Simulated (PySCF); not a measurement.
## Electronic structure of AlF (charge +1, doublet) in real space

```csv
atom,x (Å),y (Å),z (Å)
Al,0.0000,0.0000,-0.6764
F,0.0000,0.0000,0.9606
```

These are results of PBE0/pcseg-1, non-relativistic, at a bond length of 1.637 Å in PySCF 2.14.0, not measurements.

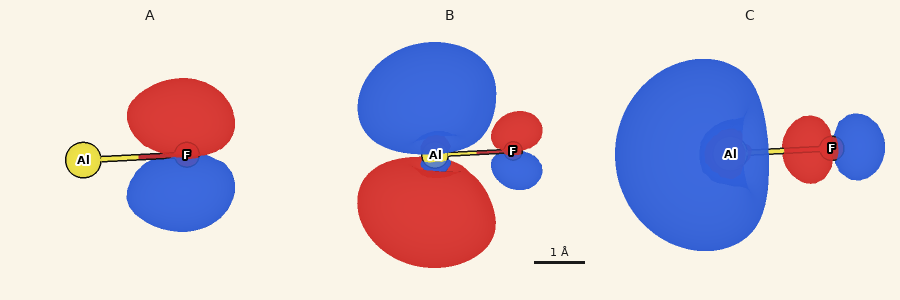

Figure 1. Three frontier α-spin orbitals, each drawn at the value that holds 80 % of its norm (blue and red are the two phases), in no order; of a degenerate pair one member is drawn.

> Label each orbital by symmetry, say whether it is occupied, and order them by energy.

Orbital A: π, occupied in this spin, −18.58 eV; mainly on F (95 %).
Orbital C: σ, occupied in this spin, −15.90 eV; mainly on Al (90 %).
Orbital B: π, empty in this spin, −8.67 eV; mainly on Al (95 %).

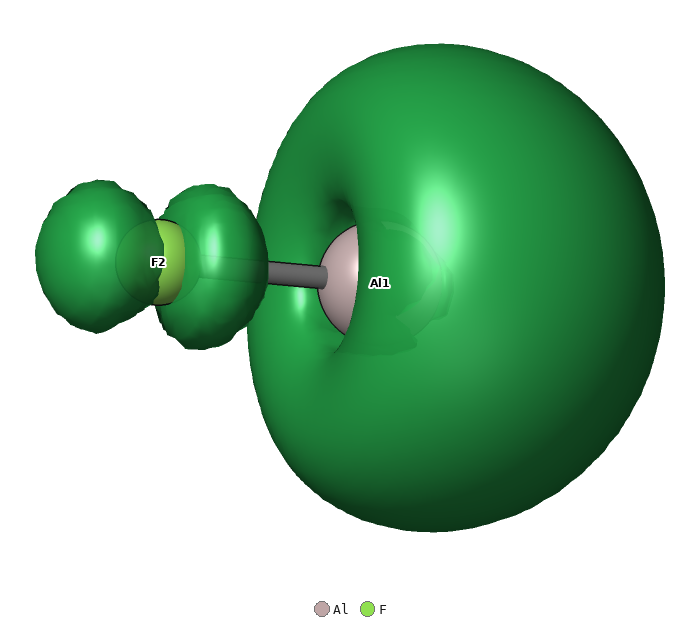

Figure 2. Isosurfaces of the spin density at +0.015 (green) and −0.015 e/Å³ (red), seen from one side.

> Where is the unpaired spin?

The unpaired spin (1 electron) lies mostly on Al1 (about 0.9) and F2 (about 0.1), in electrons by Hirshfeld's partition.

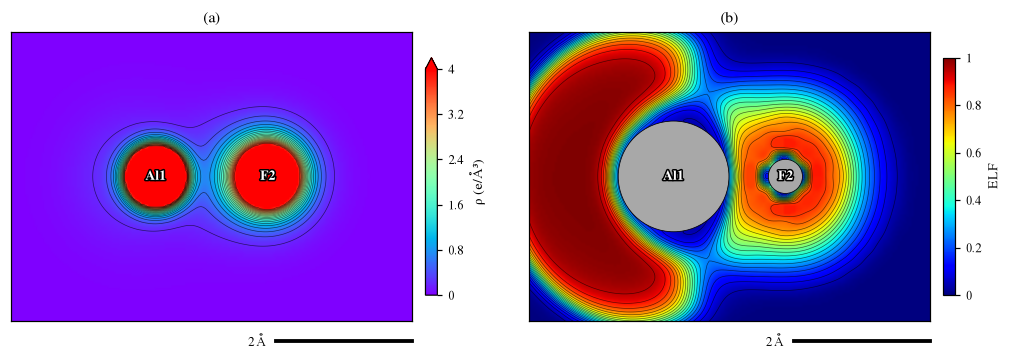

Figure 3. (a) total electron density; (b) ELF on a plane that holds the molecular axis. Grey discs cover the atomic cores in the ELF map.

> Describe what can be read from this map.

The plane passes through Al and F nuclei. Al–F (1.64 Å): the density is about 0.87 e/Å³ at the midpoint; the ELF peaks at about 0.85 in the valence shell of F, 0.6 Å from its nucleus, and is about 0.30 at the midpoint. The ELF also peaks beside F2 and Al1, away from the bonds: non-bonding electrons, paired or unpaired.
